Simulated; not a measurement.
# Run report: CH₇BClNSi, single-point calculation

The run: single-point calculation of CH₇BClNSi, SMILES C[SiH](N)BCl. Method and program: RKS B2PLYP/cc-pVTZ.

The geometry comes from this level: PBE0-D4/def2-TZVP.

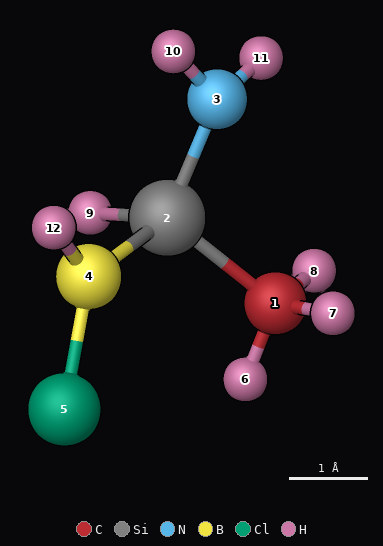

**Figure 1.** The structure as given in the input (ball-and-stick view, seen at a tilt; atoms are numbered from 1 in the order of the input).

**What the run reported**

- outcome: refused by the program
- hardware: 4 threads of INTEL XEON PLATINUM @ 2.10GHz, 23 GiB of memory available, shared host

This input holds a deliberate fault: damping. The program refused the input: “invalid value for `hamiltonian.dispersion`: no damping is tabulated for this functional; type it, or the functional that lends it”

**Input file**
```yaml
crystal:
  periodic: [false, false, false]
  atoms:
    - {symbol: C, position_ang: [-1.347564, 0.921843, -0.030139]}
    - {symbol: Si, position_ang: [-0.004448, -0.348171, -0.302668]}
    - {symbol: N, position_ang: [-0.069514, -1.527313, 0.957744]}
    - {symbol: B, position_ang: [1.846835, 0.452257, -0.305472]}
    - {symbol: Cl, position_ang: [2.102374, 2.005733, -1.060546]}
    - {symbol: H, position_ang: [-1.300819, 1.692027, -0.803815]}
    - {symbol: H, position_ang: [-1.240108, 1.402634, 0.944380]}
    - {symbol: H, position_ang: [-2.337652, 0.460783, -0.077194]}
    - {symbol: H, position_ang: [-0.198954, -0.902383, -1.687477]}
    - {symbol: H, position_ang: [0.724423, -2.128796, 1.109424]}
    - {symbol: H, position_ang: [-0.926626, -2.024786, 1.141984]}
    - {symbol: H, position_ang: [2.828952, -0.059031, 0.147679]}
basis:
  gaussian: {orbitals: cc-pVTZ}
hamiltonian: {xc: {name: B2PLYP}, dispersion: d4}
```

Launch command:
```bash
dft run in.yaml --threads 4 --pin off --events-out ev --progress --plain --max-ram 10444MiB
```

**Log**
```
Error: invalid value for `hamiltonian.dispersion`: no damping is tabulated for this functional; type it, or the functional that lends it
```

Timing: the run behind this (12 atoms in its input) lasted 0.05 s of wall time on 4 threads of Intel Xeon Platinum 8581C. The machine was shared, and the program was a development build.
